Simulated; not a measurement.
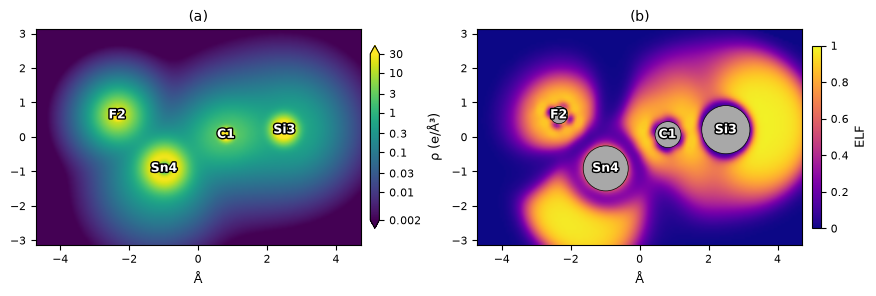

Figure 1: CFSiSn (SMILES [F][Sn][C]#[Si-]) (charge −1). (a) electron density; (b) electron localisation function on the molecular plane. Grey discs cover the atomic cores in the ELF map.

Geometry: r2SCAN-D4/def2-SVPD; core potentials replace the inner electrons of Sn.

Method: isolated molecule in a Gaussian basis; Kohn-Sham density functional theory, functional PBE0.

```xyz
4

C    -0.8246   -0.0603   -0.1896
F     2.3291   -0.6619   -0.1160
Si   -2.3468    0.6551   -0.1005
Sn    0.5319   -1.5651   -0.5397
```

What does the map show?

Answer. Atoms in the plane: C, F, Si and Sn. C–Si (1.68 Å): the density is about 1.2 e/Å³ at the midpoint; the ELF peaks at about 0.90 between the atoms, as expected for a covalent bond. Sn–F (2.06 Å): ρ at the midpoint is about 0.6 e/Å³; the ELF peaks at about 0.80 in the valence shell of F, 0.5 Å from its nucleus, and drops to about 0.15 between the two atoms. C–Sn (2.06 Å): ρ is about 0.79 e/Å³ halfway; the ELF peaks at about 0.90 in the valence shell of C, 0.7 Å from its nucleus, and drops to about 0.20 between the two atoms. The ELF also peaks beside F2 and Si3, away from the bonds: lone-pair regions.

Timing: the run behind this (4 atoms in its input) took 19 s (wall time) on one thread of AMD EPYC (Zen 3). The command was `dft run input.yaml --threads 1 --pin off --max-ram 2610MiB --events-out events.jsonl --progress --plain --runs-dir runs`. The host was shared, and the program was a development build.
